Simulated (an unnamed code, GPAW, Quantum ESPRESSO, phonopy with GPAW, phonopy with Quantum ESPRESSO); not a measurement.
# KSrH3 (Pm-3m): modes at Γ in several programs

Aim: the zone-centre modes of KSrH3 (Pm-3m) from the forces on displaced atoms, in more than one program.

Program: the unnamed code. Level of theory: DFT LDA, scalar-relativistic, plane waves, PAW (first level). Results are calculated unless marked as measured.

The structure was built from a prototype and need not be the compound's stable phase.

## Step 1: The starting structure

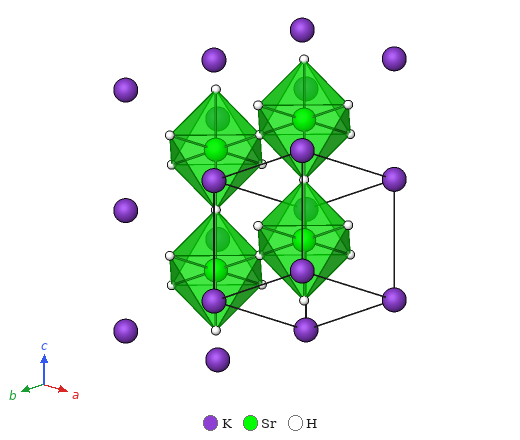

The cell as given, from a free direction (potassium purple, strontium green, hydrogen white). 1×2×2 cells are drawn. Some periodic images of atoms are drawn too.

## Step 2: A first look

A cheap run with smearing and empty bands tells whether the crystal has a gap, which sets the smearing width and the k meshes later on.

input.yaml reads:

```yaml
crystal:
  lattice:
    - [4.9588, 0.0, 0.0]
    - [0.0, 4.9588, 0.0]
    - [0.0, 0.0, 4.9588]
  atoms:
    - { symbol: K, position: [0.0, 0.0, 0.0] }
    - { symbol: Sr, position: [0.5, 0.5, 0.5] }
    - { symbol: H, position: [0.5, 0.5, 0.0] }
    - { symbol: H, position: [0.5, 0.0, 0.5] }
    - { symbol: H, position: [0.0, 0.5, 0.5] }
kpoints:
  mp_grid: { grid: [4, 4, 4] }
hamiltonian:
  xc: lda
scf:
  occupations: { method: gaussian, width: 0.1 }
output:
  forces: true
  stress: true
  eigenvalues: true
```

Started as:

```bash
dft run input.yaml --threads 2 --pin off --max-ram 5120MiB --backend cpu --events-out ev --progress --plain --runs-dir out
```

Numbers of over 12 decimals in the logs are rounded to 6 here.

Output:

```text
Engine: dft, aarch64-unknown-linux-gnu
Pseudopotentials: kind: paw
Pseudopotential: K, paw, valence charge 9, recommended cutoff 420 eV (normal), K.paw
Pseudopotential: Sr, paw, valence charge 10, recommended cutoff 420 eV (normal), Sr.paw
Pseudopotential: H, paw, valence charge 1, recommended cutoff 420 eV (normal), H.paw
Functional definition: SPW92
  exchange = slater_x
  correlation = pw_c
Crystal: 5 atoms, lattice volume = 121.935 Å³
Basis set: ecut = 420 eV, 2373 PW (Γ)
Bands: 16, of which v1, the nominal top of the filled ones, is band 11 counted from 1 (10 counted from 0)
Symmetry: 48 space group operations
Space group: Pm-3m (ITA 221), of the structure as read, at distance tolerance 5.0e-5 Å
k-points: 10 of 64
Non-local potential: K, projectors of the file, l = 0: 3, l = 1: 2, l = 2: 2
Non-local potential: Sr, projectors of the file, l = 0: 3, l = 1: 2, l = 2: 2
[...]
--- Forces (eV/Å), atoms counted from 1 ---
  atom   1  K     -0.00000000     0.00000000     0.00000000
  atom   2  Sr     0.00000000    -0.00000000    -0.00000000
  atom   3  H      0.00000000     0.00000000    -0.00000000
  atom   4  H      0.00000000    -0.00000000    -0.00000000
  atom   5  H      0.00000000    -0.00000000    -0.00000000
  max |Σ_I F_I| component: 2.86e-30 eV/Å
--- Stress (GPa, compression-positive) ---
       -3.192114      -0.000000       0.000000
        0.000000      -3.192114       0.000000
        0.000000       0.000000      -3.192114
  P = ⅓ Tr σ = -3.1921 GPa (-31.921 kbar)
--- Band table (eV; the first three rows and the last of 10) ---
  k-point 0: bands = [... 7 lower, -12.3348, -1.6943, 0.2649, 0.2649, 6.6701, 6.6701, 6.6701, 6.8888, ... 1 higher]
  k-point 1: bands = [... 7 lower, -12.3347, -1.3475, 0.3197, 0.3366, 5.5395, 6.1104, 6.1104, 6.6733, ... 1 higher]
  k-point 2: bands = [... 7 lower, -12.3345, -0.8698, 0.2232, 0.4133, 5.4630, 5.7932, 5.7932, 6.1496, ... 1 higher]
  k-point 9: bands = [... 7 lower, -12.3529, 0.7429, 0.7429, 0.7429, 4.1123, 4.1123, 4.1123, 5.7832, ... 1 higher]
[key lines of the parts left out:]
SCF converged after 6 iterations
Free energy (F): -4988.746919 eV
Fermi energy:    1.983797 eV
```

Run time: 0.82 s. Hardware: 2 threads of Arm Neoverse V1, shared host; peak memory 0.3 GiB; 1.5 s of CPU time.

Worked out from the results:

```yaml
pressure: -3.192 GPa
gap_on_the_k_mesh: 2.482 eV
volume_per_atom: 24.39 Å³
```

A gap of 2.5 eV opens on this mesh, so the crystal is taken as an insulator; the start stands at -3.2 GPa.

## Step 3: Relaxation

Harmonic phonons need atoms free of forces, and the cell at zero pressure is wanted, so the reference level first brings cell and atoms to rest.

input.yaml, the sections that differ from step 2:

```yaml
kpoints:
  mp_grid: { grid: [6, 6, 6] }
scf:
  occupations: { method: gaussian, width: 0.02 }
output:
  forces: true
  stress: true
  eigenvalues: true
  write_density: true
  write_potential: true
  elf: true
  volumetric_format: npy
relax:
  adjacent_minimum: "off"
  f_tol: 0.005
  max_steps: 80
  cell: { stress_tol: 0.05 }
# crystal, hamiltonian: as in step 2
```

Output:

```text
[...]
Crystal: 5 atoms, lattice volume = 121.935 Å³
Basis set: ecut = 420 eV, 2373 PW (Γ)
Bands: 16, of which v1, the nominal top of the filled ones, is band 11 counted from 1 (10 counted from 0)
Symmetry: 48 space group operations
[...]
k-points: 20 of 216
[...]
SCF iter   1: F=—  HF=-4988.779328 eV  |F-HF|=—  |Δ(HF+E_count)|=         —  Δρ=9.03e-3  dr2=9.21e-2  ethr=1.77e-3  ⟨swp⟩=8.3  Hψ=2255  notcnv=0
[...]
SCF iter   6: F=-4988.747005 eV  HF=-4988.747005 eV  |F-HF|=5.26e-9  |Δ(HF+E_count)|=   2.72e-7  Δρ=2.93e-6  dr2=1.05e-8  ethr=4.55e-10  ⟨swp⟩=14.4  Hψ=2502  notcnv=0
SCF 1 converged in 6 iterations: F = -4988.747005 eV  dr2 = 1.05e-8
[...]
relax step   1: F+E_penalty+E_count = -4988.74700453 eV  Δ(F+E_penalty+E_count) = +0.000e0 eV  max|allowed force component| = 3.373e-29 eV/Å  Δτ_max = 0.0000 Å  P = -3.193 GPa  Ω = 121.935 Å³  (6 SCF iters, dr2 threshold 1.00e-7 eV, accepted)
[...]
relax step   2: F+E_penalty+E_count = -4988.97425676 eV  Δ(F+E_penalty+E_count) = -2.273e-1 eV  max|allowed force component| = 6.809e-30 eV/Å  Δτ_max = 0.0000 Å  P = -1.227 GPa  Ω = 106.566 Å³  energy of the carried Pulay correction = +4.153e-3 eV  (5 SCF iters, dr2 threshold 5.00e-7 eV, accepted)
[...]
relax step   4: F+E_penalty+E_count = -4988.99975811 eV  Δ(F+E_penalty+E_count) = -1.871e-3 eV  max|allowed force component| = 5.979e-30 eV/Å  Δτ_max = 0.0000 Å  P = -0.035 GPa  Ω = 100.771 Å³  energy of the carried Pulay correction = +5.868e-3 eV  (4 SCF iters, dr2 threshold 4.99e-7 eV, accepted)
[...]
relax step   6: F+E_penalty+E_count = -4988.99625803 eV  Δ(F+E_penalty+E_count) = -1.483e-4 eV  max|allowed force component| = 9.286e-30 eV/Å  Δτ_max = 0.0000 Å  P = -0.003 GPa  Ω = 100.496 Å³  energy of the carried Pulay correction = +8.713e-5 eV  (4 SCF iters, dr2 threshold 1.16e-8 eV, accepted)
[...]
relax step   7: F+E_penalty+E_count = -4988.99618166 eV  Δ(F+E_penalty+E_count) = +7.637e-5 eV  max|allowed force component| = 7.139e-30 eV/Å  Δτ_max = 0.0000 Å  P = -0.004 GPa  Ω = 100.496 Å³  stress off target by 3.51e-3 GPa  SCF on the basis re-selected at this cell (its energy is not comparable with the rows above)  (4 SCF iters)
[...]
SCF converged after 4 iterations
Free energy (F): -4988.996182 eV
[...]
Internal energy: -4988.996182 eV  (E = F + TS)
E sigma→0 (E₀):  -4988.996182 eV
Fermi energy:    3.083440 eV
[...]
--- Stress (GPa, compression-positive) ---
       -0.003511       0.000000       0.000000
        0.000000      -0.003511       0.000000
        0.000000       0.000000      -0.003511
  P = ⅓ Tr σ = -0.0035 GPa (-0.035 kbar)
--- Band table (eV; the first three rows and the last of 20) ---
  k-point 0: bands = [... 7 lower, -10.9505, -0.9872, 1.0721, 1.0721, 8.1350, 8.1350, 8.1350, 8.7293, ... 1 higher]
  k-point 1: bands = [... 7 lower, -10.9509, -0.7836, 1.1193, 1.1680, 7.6314, 7.8139, 7.8139, 8.2519, ... 1 higher]
  k-point 2: bands = [... 7 lower, -10.9518, -0.3106, 1.2195, 1.3041, 7.0117, 7.3647, 7.3647, 7.5825, ... 1 higher]
  k-point 19: bands = [... 7 lower, -10.9913, 1.9254, 1.9254, 1.9254, 5.2626, 5.2626, 5.2626, 7.9065, ... 1 higher]
--- Relaxed structure (5 steps of the walk, 5 accepted, 2 SCFs on fresh bases) ---
  F+E_penalty+E_count = -4988.99618166 eV   max|allowed force component| = 7.139e-30 eV/Å   (the final SCF, on the basis selected at the relaxed cell)
  cell:  # Å, volume = 100.4965 Å³
    - [4.649258, 0, 0]
    - [0, 4.649258, 0]
    - [0, 0, 4.649258]
  atoms:
    - { symbol: K, position: [0, 0, 0] }
    - { symbol: Sr, position: [0.5, 0.5, 0.5] }
    - { symbol: H, position: [0.5, 0.5, 0] }
    - { symbol: H, position: [0.5, 0, 0.5] }
    - { symbol: H, position: [0, 0.5, 0.5] }
```

Elapsed: 9 s, on 2 threads; peak memory 0.36 GiB; 17 s of CPU time.

The steps of the relaxation:

| step | energy less that of the first step (eV) | largest force component (eV/Å) | pressure (GPa) | volume (Å³) |
| --- | --- | --- | --- | --- |
| 1 | 0.0000 | 0.0000 | -3.19 | 121.94 |
| 2 | -0.2273 | 0.0000 | -1.23 | 106.57 |
| 3 | -0.2509 | 0.0000 | 0.45 | 98.81 |
| 4 | -0.2528 | 0.0000 | -0.03 | 100.77 |
| 5* | -0.2491 | 0.0000 | -0.07 | 100.77 |
| 6 | -0.2493 | 0.0000 | 0.00 | 100.50 |
| 7* | -0.2492 | 0.0000 | 0.00 | 100.50 |

Relaxation steps marked * repeat the geometry before them on a plane-wave basis chosen anew for their cell, so energy and pressure can jump there.

The run keeps the 48 symmetry operations that it works with, so distortions that break them were not tested.

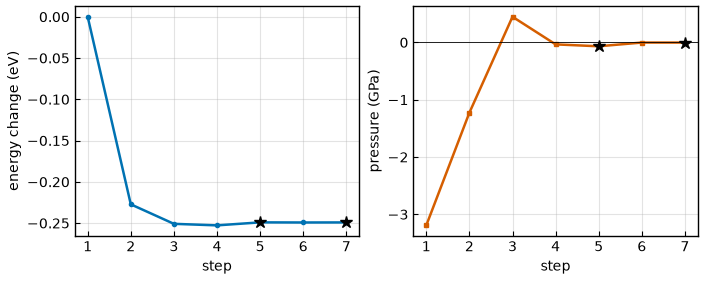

Energy and pressure along the relaxation. Stars mark steps on a basis chosen anew.

| conventional cell, symmetrised | before | after | change |
| --- | --- | --- | --- |
| a (Å) | 4.959 | 4.649 | -6.2 % |
| b (Å) | 4.959 | 4.649 | -6.2 % |
| c (Å) | 4.959 | 4.649 | -6.2 % |
| volume (Å³/atom) | 24.39 | 20.10 | -17.6 % |

The relaxed structure:

```cif
data_structure
_symmetry_space_group_name_H-M 'P 1'
_symmetry_Int_Tables_number 1
_cell_length_a 4.6493
_cell_length_b 4.6493
_cell_length_c 4.6493
_cell_angle_alpha 90.000
_cell_angle_beta 90.000
_cell_angle_gamma 90.000
_cell_volume 100.50
loop_
_atom_site_label
_atom_site_type_symbol
_atom_site_fract_x
_atom_site_fract_y
_atom_site_fract_z
_atom_site_occupancy
K1 K 0.00000 0.00000 0.00000 1
Sr2 Sr 0.50000 0.50000 0.50000 1
H3 H 0.50000 0.50000 0.00000 1
H4 H 0.50000 0.00000 0.50000 1
H5 H 0.00000 0.50000 0.50000 1
```

Worked out from the results:

```
pressure          : -0.003511 GPa
gap on the k-mesh : 2.316 eV
volume per atom   : 20.10 Å³
```

## Step 4: Relaxation

The search is taken up again from its last cell.

input.yaml: that of step 3 with these lines changed.

```diff
@@ -2,5 +2,5 @@
   lattice:
-    - [4.9588, 0.0, 0.0]
-    - [0.0, 4.9588, 0.0]
-    - [0.0, 0.0, 4.9588]
+    - [4.6492575744, 0.0, 0.0]
+    - [0.0, 4.6492575744, 0.0]
+    - [0.0, 0.0, 4.6492575744]
   atoms:
```

Output:

```text
[...]
Crystal: 5 atoms, lattice volume = 100.496 Å³
Basis set: ecut = 420 eV, 1935 PW (Γ)
Bands: 16, of which v1, the nominal top of the filled ones, is band 11 counted from 1 (10 counted from 0)
Symmetry: 48 space group operations
[...]
k-points: 20 of 216
[...]
SCF iter   1: F=—  HF=-4989.028993 eV  |F-HF|=—  |Δ(HF+E_count)|=         —  Δρ=1.03e-2  dr2=9.12e-2  ethr=1.77e-3  ⟨swp⟩=7.7  Hψ=2196  notcnv=0
[...]
SCF iter   6: F=-4988.996182 eV  HF=-4988.996182 eV  |F-HF|=1.12e-9  |Δ(HF+E_count)|=   3.48e-8  Δρ=1.75e-6  dr2=2.16e-9  ethr=4.55e-10  ⟨swp⟩=14.2  Hψ=2516  notcnv=0
SCF 1 converged in 6 iterations: F = -4988.996182 eV  dr2 = 2.16e-9
[...]
relax step   1: F+E_penalty+E_count = -4988.99618166 eV  Δ(F+E_penalty+E_count) = +0.000e0 eV  max|allowed force component| = 1.638e-29 eV/Å  Δτ_max = 0.0000 Å  P = -0.004 GPa  Ω = 100.496 Å³  (6 SCF iters, dr2 threshold 1.00e-7 eV, accepted)
[...]
SCF 2 converged in 4 iterations: F = -4988.996182 eV  dr2 = 6.69e-12
relax step   2: F+E_penalty+E_count = -4988.99618166 eV  Δ(F+E_penalty+E_count) = -2.574e-10 eV  max|allowed force component| = 1.409e-29 eV/Å  Δτ_max = 0.0000 Å  P = -0.004 GPa  Ω = 100.496 Å³  stress off target by 3.51e-3 GPa  SCF on the basis re-selected at this cell (its energy is not comparable with the rows above)  (4 SCF iters)
basis re-selected at this cell: Δ(F+E_penalty+E_count) = -2.574e-10 eV, ΔP = -0.000 GPa vs the last step (what re-selecting the basis moved, of the pressure what is left beyond the Pulay correction that the steps carried, after the strain that the cell walked since its last selection, with what the two solves' SCF thresholds leave and, on support functions, any second-order correction that the steps lacked; it is no  [...]
SCF converged after 4 iterations
Free energy (F): -4988.996182 eV
[...]
Internal energy: -4988.996182 eV  (E = F + TS)
E sigma→0 (E₀):  -4988.996182 eV
Fermi energy:    3.083442 eV
[...]
--- Stress (GPa, compression-positive) ---
       -0.003507       0.000000       0.000000
        0.000000      -0.003507       0.000000
       -0.000000       0.000000      -0.003507
  P = ⅓ Tr σ = -0.0035 GPa (-0.035 kbar)
--- Band table (eV; the first three rows and the last of 20) ---
  k-point 0: bands = [... 7 lower, -10.9505, -0.9872, 1.0721, 1.0721, 8.1350, 8.1350, 8.1350, 8.7293, ... 1 higher]
  k-point 1: bands = [... 7 lower, -10.9509, -0.7836, 1.1193, 1.1680, 7.6314, 7.8139, 7.8139, 8.2519, ... 1 higher]
  k-point 2: bands = [... 7 lower, -10.9518, -0.3105, 1.2195, 1.3041, 7.0117, 7.3647, 7.3647, 7.5825, ... 1 higher]
  k-point 19: bands = [... 7 lower, -10.9914, 1.9254, 1.9254, 1.9254, 5.2626, 5.2626, 5.2626, 7.9065, ... 1 higher]
--- Relaxed structure (1 steps of the walk, 1 accepted, 1 SCFs on fresh bases) ---
[...]
cell:  # Å, volume = 100.4965 Å³
    - [4.6492575744, 0.0, 0.0]
    - [0.0, 4.6492575744, 0.0]
    - [0.0, 0.0, 4.6492575744]
  atoms:
    - { symbol: K, position: [0.0, 0.0, 0.0] }
    - { symbol: Sr, position: [0.500000, 0.500000, 0.500000] }
    - { symbol: H, position: [0.500000, 0.500000, 0.0] }
    - { symbol: H, position: [0.500000, 0.0, 0.500000] }
    - { symbol: H, position: [0.0, 0.500000, 0.500000] }
```

The job ended after 2.4 s (2 threads; peak memory 0.33 GiB).

Little changed from the start: no atom moved by 0.005 Å and no cell edge by 0.1 %.

Numbers from this step:

```
pressure : -0.003507 GPa
```

## Step 5: Tight relaxation

Linear response wants forces and stress near zero, so the relaxation is tightened. Mesh or smearing change with it, which can move the cell a little.

input.yaml, the sections that differ from step 4:

```yaml
scf:
  occupations: { method: fixed }
output:
  forces: true
  stress: true
  eigenvalues: true
relax:
  adjacent_minimum: "off"
  f_tol: 0.001
  max_steps: 60
  cell: { stress_tol: 0.01 }
# crystal, kpoints, hamiltonian: as in step 4
```

Output:

```text
[...]
Crystal: 5 atoms, lattice volume = 100.496 Å³
Basis set: ecut = 420 eV, 1935 PW (Γ)
Bands: 16, of which v1, the nominal top of the filled ones, is band 11 counted from 1 (10 counted from 0)
Symmetry: 48 space group operations
[...]
k-points: 20 of 216
[...]
SCF iter   1: F=—  HF=-4989.029188 eV  |F-HF|=—  |Δ(HF+E_count)|=         —  Δρ=1.02e-2  dr2=9.03e-2  ethr=1.77e-3  ⟨swp⟩=5.0  Hψ=1622  notcnv=0  defer=33
[...]
SCF iter   6: F=-4988.996182 eV  HF=-4988.996182 eV  |F-HF|=9.06e-10  |Δ(HF+E_count)|=   7.06e-8  Δρ=2.01e-6  dr2=3.06e-9  ethr=4.55e-10  ⟨swp⟩=12.2  Hψ=2208  notcnv=0
SCF 1 converged in 6 iterations: F = -4988.996182 eV  dr2 = 3.06e-9
[...]
relax step   1: F+E_penalty+E_count = -4988.99618166 eV  Δ(F+E_penalty+E_count) = +0.000e0 eV  max|allowed force component| = 9.085e-29 eV/Å  Δτ_max = 0.0000 Å  P = -0.003 GPa  Ω = 100.496 Å³  (6 SCF iters, dr2 threshold 1.00e-7 eV, accepted)
[...]
SCF 2 converged in 5 iterations: F = -4988.996182 eV  dr2 = 1.71e-12
relax step   2: F+E_penalty+E_count = -4988.99618166 eV  Δ(F+E_penalty+E_count) = -6.185e-10 eV  max|allowed force component| = 3.881e-29 eV/Å  Δτ_max = 0.0000 Å  P = -0.004 GPa  Ω = 100.496 Å³  stress off target by 3.51e-3 GPa  SCF on the basis re-selected at this cell (its energy is not comparable with the rows above)  (5 SCF iters)
[...]
SCF converged after 5 iterations
Free energy (F): -4988.996182 eV
[...]
Internal energy: -4988.996182 eV  (E = F + TS)
E sigma→0 (E₀):  -4988.996182 eV
Fermi energy:    1.925424 eV
[...]
--- Stress (GPa, compression-positive) ---
       -0.003506       0.000000       0.000000
        0.000000      -0.003506       0.000000
       -0.000000       0.000000      -0.003506
  P = ⅓ Tr σ = -0.0035 GPa (-0.035 kbar)
--- Band table (eV; the first three rows and the last of 20) ---
  k-point 0: bands = [... 7 lower, -10.9505, -0.9872, 1.0721, 1.0721, 8.1350, 8.1350, 8.1350, 8.7293, ... 1 higher]
  k-point 1: bands = [... 7 lower, -10.9509, -0.7836, 1.1193, 1.1680, 7.6314, 7.8139, 7.8139, 8.2519, ... 1 higher]
  k-point 2: bands = [... 7 lower, -10.9518, -0.3105, 1.2195, 1.3041, 7.0117, 7.3647, 7.3647, 7.5825, ... 1 higher]
  k-point 19: bands = [... 7 lower, -10.9914, 1.9254, 1.9254, 1.9254, 5.2626, 5.2626, 5.2626, 7.9065, ... 1 higher]
--- Relaxed structure (1 steps of the walk, 1 accepted, 1 SCFs on fresh bases) ---
[...]
cell:  # Å, volume = 100.4965 Å³
    - [4.6492575744, 0.0, 0.0]
    - [0.0, 4.6492575744, 0.0]
    - [0.0, 0.0, 4.6492575744]
  atoms:
    - { symbol: K, position: [0.0, 0.0, 0.0] }
    - { symbol: Sr, position: [0.500000, 0.500000, 0.500000] }
    - { symbol: H, position: [0.500000, 0.500000, 0.0] }
    - { symbol: H, position: [0.500000, 0.0, 0.500000] }
    - { symbol: H, position: [0.0, 0.500000, 0.500000] }
```

The job ended after 2.2 s (2 threads; peak memory 0.33 GiB).

Little changed from the start: no atom moved by 0.005 Å and no cell edge by 0.1 %.

Worked out from the results:

```
pressure : -0.003506 GPa
```

The pressure is down to 0.004 GPa, small enough for phonons.

(Continued in part 2 of 2.)

[Host names and launcher messages were left out of these logs when they were recorded.]

[Logs are printed without paths, hosts, clocks, repeated set-up lines and the standing remarks that a program may print on its own settings, such as how far it seeks lower states.]

[Hosts, paths, dates, database ids (printed as entryN), source tags and the programs' standing remarks are cut or masked in the printed files.]

[This study's Quantum ESPRESSO runs used version 7.5.]
